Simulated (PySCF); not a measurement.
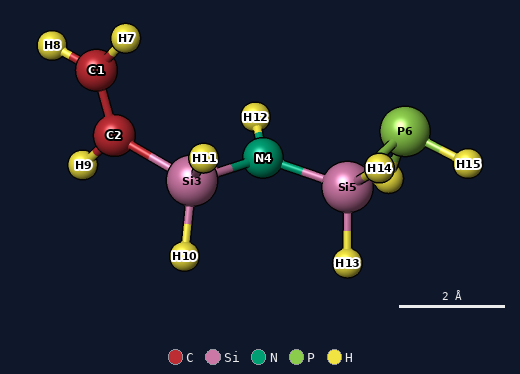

**Figure 1.** The structure (ball-and-stick view, seen at a tilt; atoms are numbered from 1 in the order of the input).

## C₂H₁₀NPSi₂: excited-state calculation

- system: C₂H₁₀NPSi₂, SMILES C=C[SiH2]N[SiH2]P
- method: TDDFT PBE0/def2-SVPD, vertical, gas phase, core orbitals frozen in the response (PySCF 2.14.0)

The geometry comes from this level: GFN2-xTB.

The input:
```
{"job": {"kind": "uv", "xc": "PBE0", "basis": "def2-SVPD", "nstates": 6, "ntriplets": 2}, "charge": 0, "multiplicity": 1}
C     -2.873356     1.529038     0.199556
C     -2.345339     0.606044    -0.588521
Si    -1.225481    -0.787328     0.004776
N      0.376542    -0.119092     0.080126
Si     1.846136    -0.934672     0.463608
P      3.422470     0.654145     0.356016
H     -2.701216     1.529455     1.264024
H     -3.501689     2.325379    -0.171254
H     -2.561782     0.657113    -1.648870
H     -1.200611    -1.892593    -0.955687
H     -1.628960    -1.270684     1.330100
H      0.426639     0.887593     0.053643
H      2.024759    -2.036804    -0.488127
H      1.841266    -1.485415     1.826026
H      4.467347    -0.204370     0.635191
H      3.625677     0.551133    -1.007350
```

The first line tells a small driver script what to run in PySCF; the rest is the geometry in Å.

Machine: 1 CPU thread, shared host.

Launch command:
```bash
OMP_NUM_THREADS=1 python <driver script> task.json out
```

Output:
```
coarse grid: 14312 points
cycle   1  E = -1056.2435743265  dE =  3.064e-01  |g| = 4.819e-01  |ddm| = 5.253e+00
cycle   2  E = -1056.1951521693  dE =  4.842e-02  |g| = 6.592e-01  |ddm| = 1.396e+00
cycle   3  E = -1056.2971455201  dE = -1.020e-01  |g| = 8.146e-02  |ddm| = 7.963e-01
cycle   4  E = -1056.2987120346  dE = -1.567e-03  |g| = 2.827e-02  |ddm| = 1.572e-01
cycle   5  E = -1056.2989291195  dE = -2.171e-04  |g| = 6.698e-03  |ddm| = 4.896e-02
cycle   6  E = -1056.2989401562  dE = -1.104e-05  |g| = 2.900e-03  |ddm| = 1.203e-02
cycle   7  E = -1056.2989423039  dE = -2.148e-06  |g| = 6.018e-04  |ddm| = 3.900e-03
final grid: 122912 points
cycle   8  E = -1056.4216843744  dE = -1.837e-05  |g| = 6.488e-03  |ddm| = 8.841e-02
cycle   9  E = -1056.4216771424  dE =  7.232e-06  |g| = 8.565e-03  |ddm| = 1.801e-02
cycle  10  E = -1056.4216951776  dE = -1.804e-05  |g| = 1.044e-03  |ddm| = 1.027e-02
cycle  11  E = -1056.4216954566  dE = -2.790e-07  |g| = 1.240e-04  |ddm| = 1.463e-03
cycle  12  E = -1056.4216954599  dE = -3.300e-09  |g| = 6.717e-05  |ddm| = 3.410e-04
cycle  13  E = -1056.4216954610  dE = -1.144e-09  |g| = 2.239e-05  |ddm| = 1.131e-04
cycle  14  E = -1056.4216954611  dE = -1.264e-10  |g| = 4.803e-06  |ddm| = 3.310e-05
```

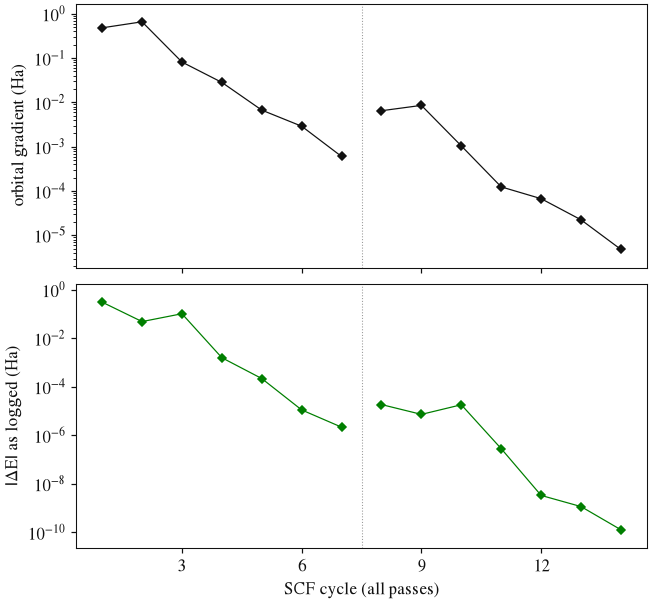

**Figure 2.** Convergence of the self-consistent field: orbital gradient and size of the energy change against the SCF cycle. The dotted line marks the change from a coarse to the final integration grid. The first 7 cycles use a coarse grid, the final grid takes over at cycle 8, and the field converges after 14 cycles in all.

```
converged SCF energy = -1056.4216954611

Static polarisability (au): isotropic 112.655, principal 93.758 110.548 133.659

Singlet excitations
state   eV       nm        f      main configurations
  1   5.4813    226.2   0.00474   H->L 0.92
  2   6.0456    205.1   0.01093   H-1->L 0.86
  3   6.1014    203.2   0.00240   H->L+1 0.90
  4   6.4530    192.1   0.06718   H-1->L+1 0.56, H-1->L+3 0.11, H-1->L+2 0.09
  5   6.5288    189.9   0.00149   H-3->L 0.69
  6   6.5788    188.5   0.00464   H->L+2 0.81

Triplet excitations (Tamm-Dancoff, eV): 4.2706 5.2927
```

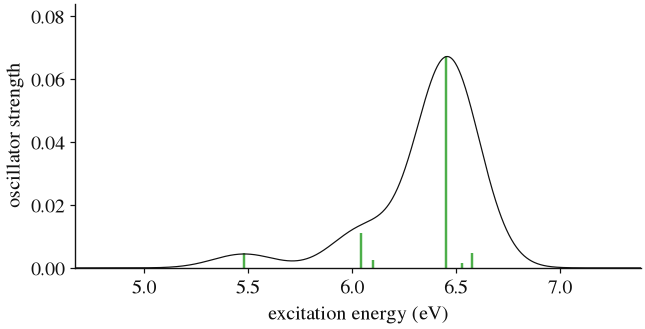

**Figure 3.** Computed excitations as sticks (degenerate states added up, dark ones marked on the axis), with a Gaussian envelope of 0.35 eV full width at half maximum, scaled to the tallest. Of the 6 states the lowest lies at 5.48 eV (f = 0.005); the strongest line is at 6.45 eV, or 192 nm (f = 0.067).

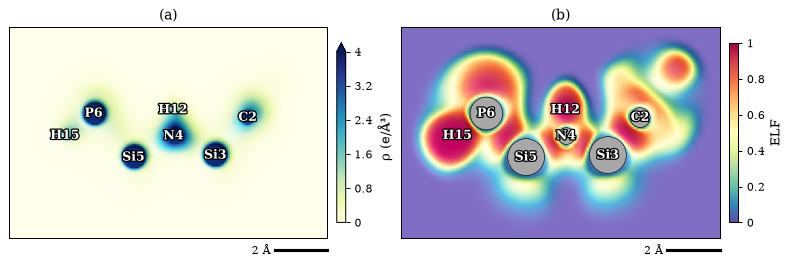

**Figure 4.** (a) electron density; (b) ELF on the plane of atoms N4, Si5 and P6. Grey discs, where drawn, cover atomic cores. The section cuts through C, Si, N, P and H sites. C–Si (1.88 Å): ρ at the midpoint is about 0.95 e/Å³; the ELF peaks at about 1 between the atoms (a covalent bond). N–H (1.01 Å): ρ at the midpoint is about 2.8 e/Å³, with its minimum of 2.2 e/Å³ about 0.8 Å from N; the ELF climbs to about 1 towards the hydrogen, as it does in any bond to H; a covalent bond by its length. P–H (1.38 Å): ρ at the midpoint is about 1.1 e/Å³; the ELF climbs to about 1 towards the hydrogen.

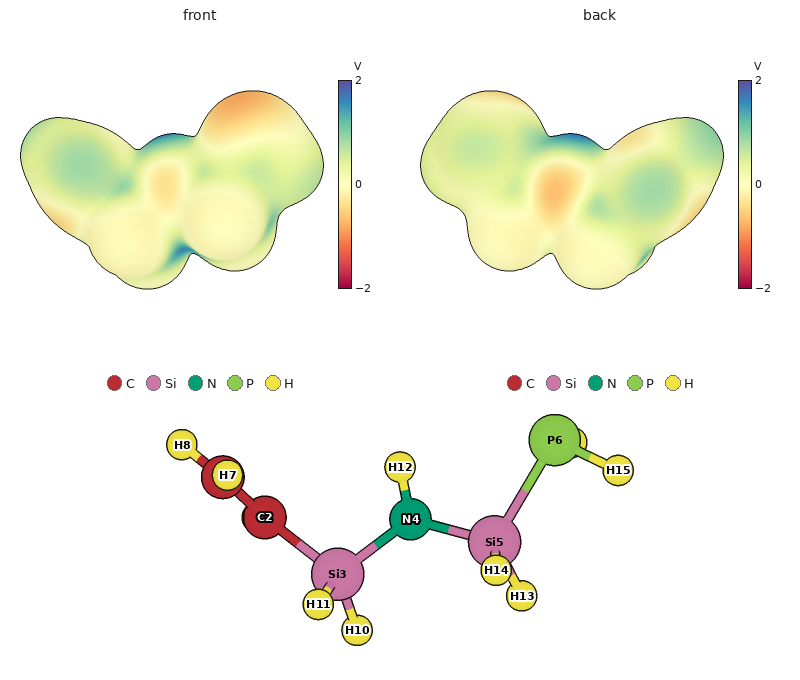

**Figure 5.** The molecular electrostatic potential painted on the density surface at 0.002 e/bohr³, seen face on and from behind; the colour scale runs from red (negative) to blue (positive). The bare structure is drawn below in the same view. A positive charge is drawn to the negative regions and a negative charge to the positive ones. Its dipole moment is 0.89 D.

Results in brief:

```tsv
quantity	value
outcome	converged
total energy	−1056.421695 hartree
HOMO	−7.36 eV
LUMO	−0.72 eV
dipole moment	0.89 D
mean polarisability	112.65 a.u.
lowest singlet excitation	5.48 eV
wall time	41 s
peak memory	0.82 GiB
```

Hardware used: one thread of Arm Neoverse V1. The machine was shared with other jobs.
